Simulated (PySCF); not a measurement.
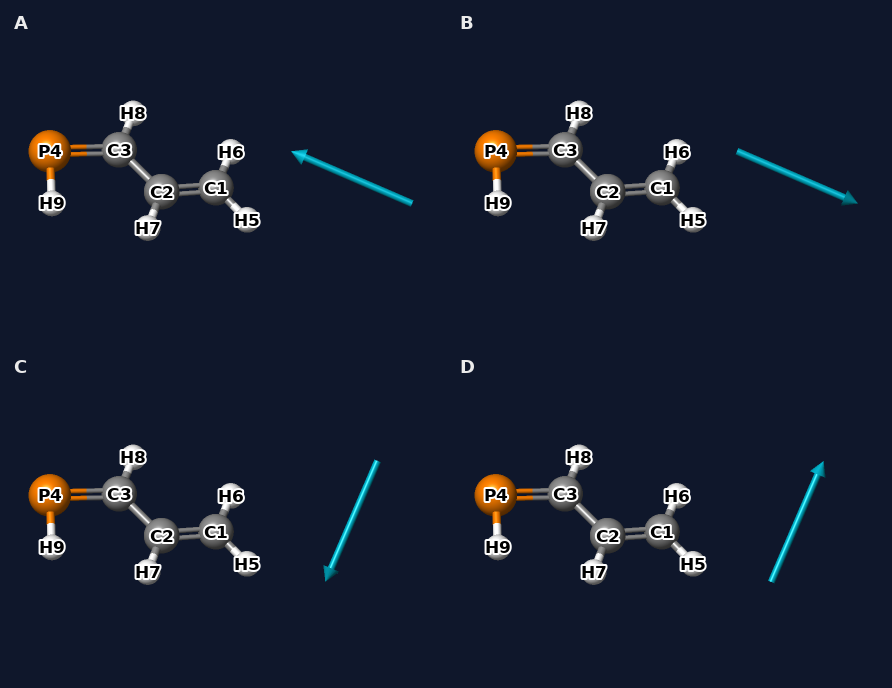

The same molecule four times, each with an arrow. The computed structure is the end point of a GFN2-xTB optimisation. No frequency run is at hand to confirm it as a minimum. Method: B3LYP/pcJ-1, gas phase (PySCF 2.14.0).

Question: Which arrow points along the dipole moment, from the negative to the positive end?

Answer: B. The dipole moment is 1.45 D; it points from the side of P4 to the side of H5 (the outermost atoms at the two ends).

The geometry is semi-empirical. Around P such bond lengths and angles can be off by a tenth of an ångström or more and by several degrees, and values that hang on the shape move with them.

Time and hardware: the B3LYP/pcJ-1 indirect spin-spin coupling run behind this (9 atoms in its input) took 46 s (wall time) on one thread (processor not recorded).
